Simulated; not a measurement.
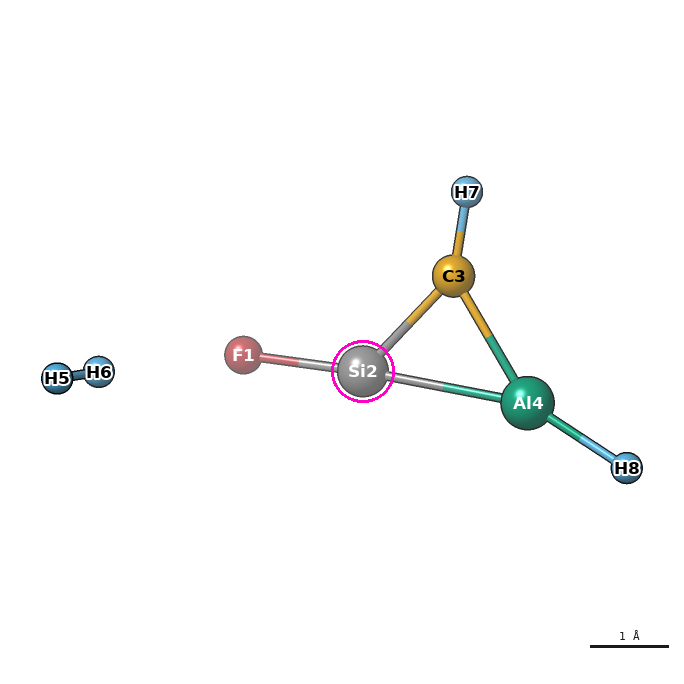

Orthographic view. Atoms fade into the background with distance from the viewer. The geometry was computed by an optimisation with PBE-D4/def2-SVP. No frequency run is at hand to confirm it as a minimum.

Which atoms are bonded to the circled atom?

The circled atom is Si2; it is bonded to F1, C3, Al4.

Which two atoms are farthest apart in space?

H5 and H8, 7.46 Å.

Which atom is farthest from the viewer?

F1, 1.1 Å behind the mean position.

Time and hardware: the run behind this (8 atoms in its input) took 20 s (wall time) on 2 threads of AMD EPYC 9R45. The host was shared, so the time is rough. The program was a development build.
